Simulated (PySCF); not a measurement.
**NaHg (charge +1): density, localisation and related maps**

| atom | x (Å) | y (Å) | z (Å) |
| --- | --- | --- | --- |
| Na | 0.0000 | 0.0000 | -2.7805 |
| Hg | 0.0000 | 0.0000 | 0.3165 |

Core potentials replace the inner electrons of Hg.

All numbers below come from PySCF, PBE0/def2-SVP, non-relativistic Hamiltonian with scalar-relativistic core potentials where named, at a bond length of 3.097 Å.

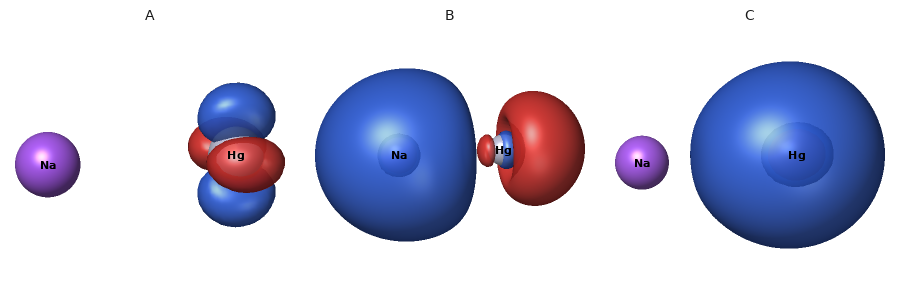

Figure 1. Three frontier orbitals, each drawn at the value that holds 80 % of its norm (blue and red are the two phases), in no order; of a degenerate pair one member is drawn.

**Label each orbital by symmetry, say whether it is occupied, and order them by energy.**

Orbital A: δ, occupied, −16.44 eV; almost wholly on Hg.
Orbital C: σ, occupied, −12.34 eV; mainly on Hg (95 %).
Orbital B: σ, empty, −6.27 eV; mainly on Na (75 %).

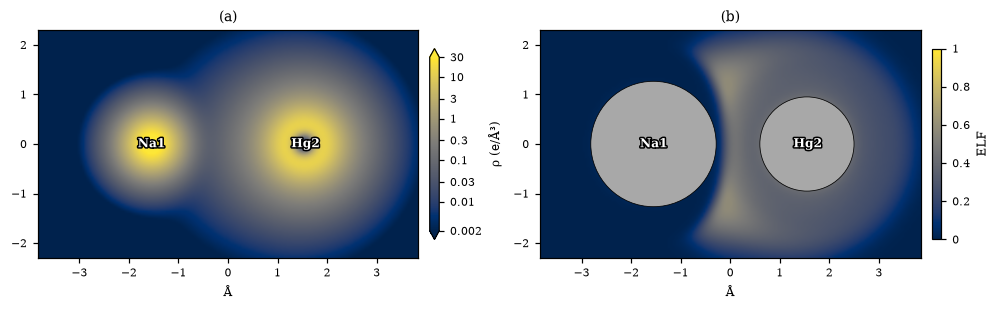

Figure 2. (a) electron density; (b) electron localisation function on a plane that holds the molecular axis. Grey discs cover the atomic cores in the ELF map.

**What does the map show?**

- The section cuts through Na and Hg sites.
- Na–Hg (3.10 Å): the density is about 0.12 e/Å³ at the midpoint; the ELF is about 0.40 at the midpoint.
